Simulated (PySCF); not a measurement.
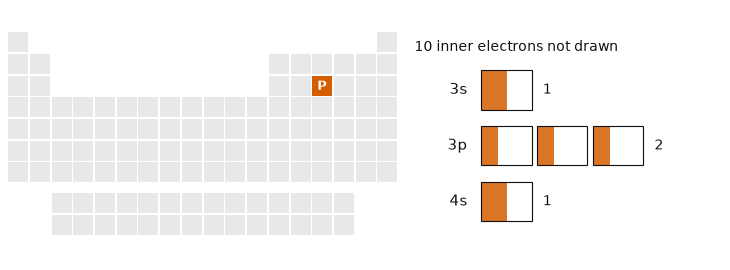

Fig. 1: Left, the place of phosphorus in the periodic table; right, the outer shells of the nominal configuration: a box for each of the 2l + 1 orbitals, shaded by the share of the shell that is filled, with the electron count at the right.

## Run report: P⁺, atomic calculation

System: P⁺, configuration 1s2 2s2 2p6 3s1 3p2 4s1, multiplicity 5.
Method: unrestricted M06-2X, aug-cc-pVQZ-DK, spin-free X2C-1e, Gaussian nucleus (PySCF).

**Input**
```python
from pyscf import gto, scf, dft, mp, cc
import basis_set_exchange as bse
mol = gto.M(atom="P 0 0 0", charge=1, spin=4, symmetry="D2h",
            basis=gto.basis.parse(bse.get_basis("aug-cc-pVQZ-DK", elements=["P"], fmt="nwchem")),
            nucmod="G")
mf = dft.UKS(mol, xc="M062X").sfx2c1e()
mf.irrep_nelec = {'Ag': (4, 2), 'B1u': (2, 1), 'B2u': (2, 1), 'B3u': (1, 1)}
mf.kernel()
```

The script is an equivalent of what the driver set up; the driver started from orbitals of its own, so the log can be shorter than this script's would be, and it computed the properties (radii, ⟨L²⟩, response) afterwards. It held the occupations shell by shell, which the script's counts by irreducible representation don't always enforce.

Hardware: 1 CPU thread, shared host.

**Log (extracts)**
```
damping factor = 0
level_shift factor = 0
DIIS = <class 'pyscf.scf.diis.CDIIS'>
diis_start_cycle = 1
diis_space = 10
diis_damp = 0
SCF conv_tol = 1e-09
SCF conv_tol_grad = None
number electrons alpha = 9  beta = 5
XC functionals = M062X
    Y. Zhao and D. G. Truhlar.,  Theor. Chem. Acc. 120, 215 (2008)
    Y. Zhao and D. G. Truhlar.,  Theor. Chem. Acc. 120, 215 (2008)
cycle= 1 E= -341.045033477659  delta_E= -0.00508  |g|= 0.022  |ddm|= 1.82
cycle= 2 E= -341.046097212144  delta_E= -0.00106  |g|= 0.00913  |ddm|= 0.376
cycle= 3 E= -341.046542332471  delta_E= -0.000445  |g|= 0.00595  |ddm|= 0.0989
cycle= 4 E= -341.047029689045  delta_E= -0.000487  |g|= 0.00332  |ddm|= 0.144
cycle= 5 E= -341.047087829305  delta_E= -5.81e-05  |g|= 0.00163  |ddm|= 0.0621
cycle= 6 E= -341.047120967149  delta_E= -3.31e-05  |g|= 0.000472  |ddm|= 0.0612
cycle= 7 E= -341.047121346966  delta_E= -3.8e-07  |g|= 0.000424  |ddm|= 0.0107
cycle= 8 E= -341.04712139209  delta_E= -4.51e-08  |g|= 0.000482  |ddm|= 0.00231
cycle= 9 E= -341.047121438813  delta_E= -4.67e-08  |g|= 0.000833  |ddm|= 0.00253
cycle= 10 E= -341.047121444798  delta_E= -5.99e-09  |g|= 0.000822  |ddm|= 5.06e-05
[... 81 cycles left out ...]
cycle= 42 E= -341.047121429234  delta_E= 1.51e-08  |g|= 0.000571  |ddm|= 0.000625
cycle= 43 E= -341.047121447419  delta_E= -1.82e-08  |g|= 0.000535  |ddm|= 0.000849
cycle= 44 E= -341.047121449274  delta_E= -1.85e-09  |g|= 0.000642  |ddm|= 0.00017
cycle= 45 E= -341.047121448195  delta_E= 1.08e-09  |g|= 0.000671  |ddm|= 0.00013
cycle= 46 E= -341.047121451269  delta_E= -3.07e-09  |g|= 0.000675  |ddm|= 0.000317
cycle= 47 E= -341.047121444557  delta_E= 6.71e-09  |g|= 0.000636  |ddm|= 0.000233
cycle= 48 E= -341.047121443855  delta_E= 7.02e-10  |g|= 0.000548  |ddm|= 0.00028
cycle= 49 E= -341.047121432254  delta_E= 1.16e-08  |g|= 0.000528  |ddm|= 0.000686
cycle= 50 E= -341.047121437115  delta_E= -4.86e-09  |g|= 0.000511  |ddm|= 8.57e-05
cycle= 51 E= -341.047121440551
```

**What the run reported**

- outcome: not converged
- total energy: −341.047121 hartree
- ⟨S²⟩: 6.000
- ⟨L²⟩: 2.49
- SCF iterations: 170
- CPU time: 46 s (integrals apart)

**What went wrong**

The run did not meet its convergence test in 170 iterations, so its last values are not results. This is not the ground configuration of the species.
